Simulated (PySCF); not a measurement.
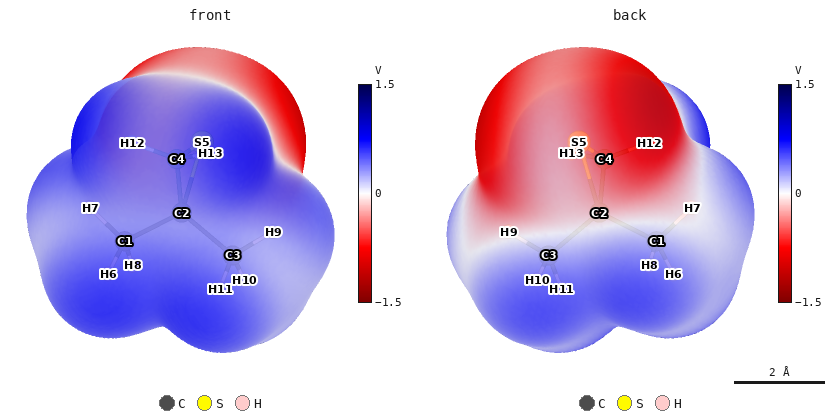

The picture shows: C4H8S. The molecular electrostatic potential painted on the density surface at 0.001 e/bohr³, seen from the front and from behind; red is negative and blue positive.

Geometry: PBE0-D3(BJ)/def2-SVP.

Computed with CAM-B3LYP/def2-SVPD, SCF density, gas phase in PySCF.

Input file:

```
{"job": {"kind": "uv", "xc": "CAM-B3LYP", "basis": "def2-SVPD", "ip": true}, "charge": 0, "multiplicity": 1}
C      1.437160    -0.087653    -0.162523
C     -0.071824    -0.060639    -0.188912
C     -0.693949     1.254624     0.213537
C     -0.796474    -1.307994     0.151529
S     -0.855845    -0.906030    -1.614071
H      1.803834     0.130273     0.855316
H      1.821870    -1.068576    -0.473743
H      1.852851     0.673382    -0.840045
H     -1.790401     1.206440     0.163500
H     -0.356675     2.065091    -0.450087
H     -0.397443     1.516591     1.243775
H     -0.206686    -2.193295     0.415316
H     -1.747936    -1.222848     0.688487
```

Command:

```sh
OMP_NUM_THREADS=1 python probes_run.py task.json out
```

Q: Where is the surface potential most negative and most positive?

A: The most negative region (about −1.0 V) lies over S5, the most positive (about +0.7 V) over H12 and H13.

The TDDFT CAM-B3LYP/def2-SVPD run behind this (13 atoms in its input) took 34 s of wall time on one thread (processor not recorded).
